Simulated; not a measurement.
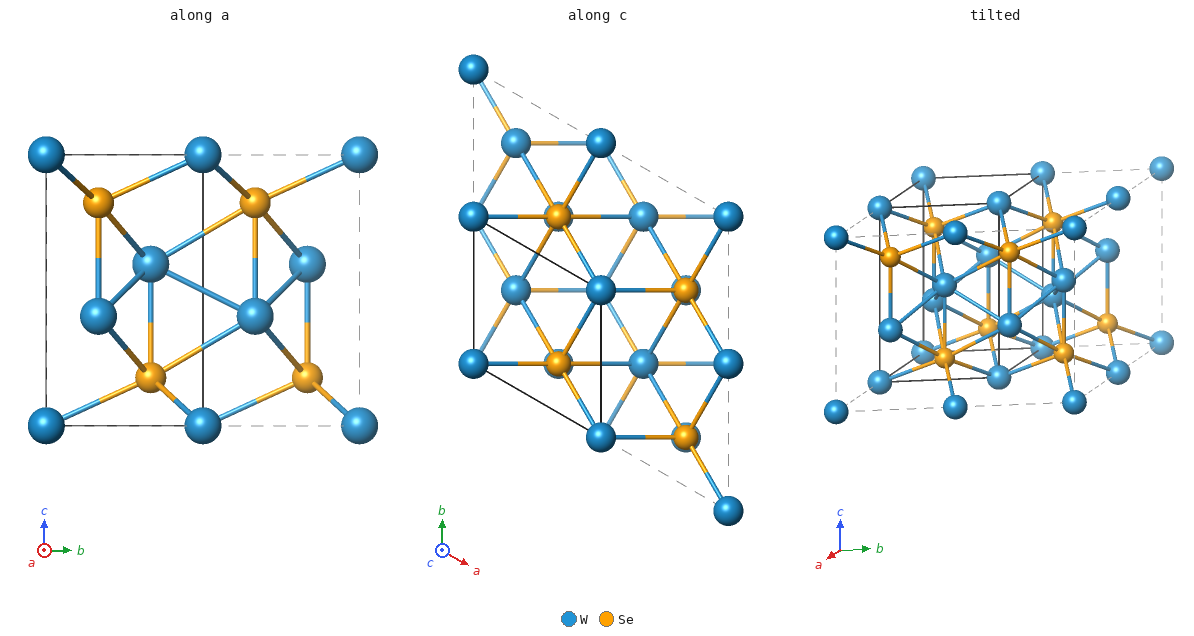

Ball-and-stick representation of a periodic structure, projected along the a axis, along the c axis and slightly off an axis. The solid frame is a single conventional unit cell within a 2×2×1 block. Cell: a = 4.099 Å, b = 4.099 Å, c = 6.143 Å, α = 90.00°, β = 90.00°, γ = 120.00°.

The formula is W$_{3}$Se$_{2}$. The space group is P-3m1 (No. 164); the lattice is primitive hexagonal. Cell content: 3 W, 2 Se, that is 1 formula unit. Se bonds to seven W at about 2.6 to 2.7 Å. W takes two kinds of site: 1a with six Se in a distorted octahedral arrangement at about 2.6 Å; 2d with four Se and three W (about 2.6 to 2.7 Å to Se, 2.6 Å to W). Some metal-metal contacts may not be counted. The bonds build a three-dimensional framework.

The starting point was a textbook structure type filled with these elements (whether it is the usual form wasn't checked). It is drawn as it came out of a relaxation with DFT PBE, scalar-relativistic, plane waves, PAW.

Run time: the PBE cell relaxation behind this (5 atoms in its input) took 79 s of wall time on one thread of Intel Xeon Platinum 8488C (Sapphire Rapids), with a peak memory of 0.62 GiB. The host was shared with other jobs. The program was a development build.
